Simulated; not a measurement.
```sh
dft run in.yaml --threads 2 --pin off --events-out ev --progress --plain --max-ram 32768MiB --backend cpu
```

```yaml
crystal:
  periodic: [false, false, false]
  atoms:
    - {symbol: C, position_ang: [-1.546497, 0.149923, 0.357574]}
    - {symbol: O, position_ang: [-0.361127, 0.293495, -0.381070]}
    - {symbol: Sn, position_ang: [1.140611, -0.975992, -0.171807]}
    - {symbol: S, position_ang: [2.945731, 0.307797, -1.130196]}
    - {symbol: H, position_ang: [-2.086323, 1.101518, 0.325226]}
    - {symbol: H, position_ang: [-2.203924, -0.621305, -0.063593]}
    - {symbol: H, position_ang: [-1.365376, -0.093785, 1.413920]}
    - {symbol: H, position_ang: [1.405626, -1.145125, 1.547349]}
    - {symbol: H, position_ang: [2.071280, 0.983484, -1.897403]}
basis:
  gaussian: {orbitals: def2-TZVPP}
magnetization: {spin_polarized: true, initial_magnetization: 1}
hamiltonian: {xc: {name: B2PLYP}}
```

Work out the structure from the coordinates.

The molecule is CH5OSSn. SMILES: `C[O][SnH][SH]`. This geometry has C1 symmetry. It is an open-shell species. Coordination: 1 C tetrahedral; 1 O bent; 1 Sn trigonal pyramidal; 1 S bent.

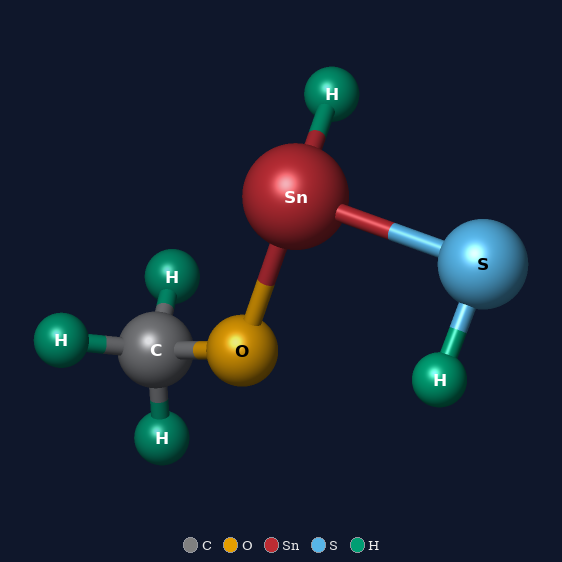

Cost: the calculation behind this (9 atoms in its input) took 14 s of wall time on 2 threads of AMD EPYC 7R13. The host was shared, and the program was a development build.
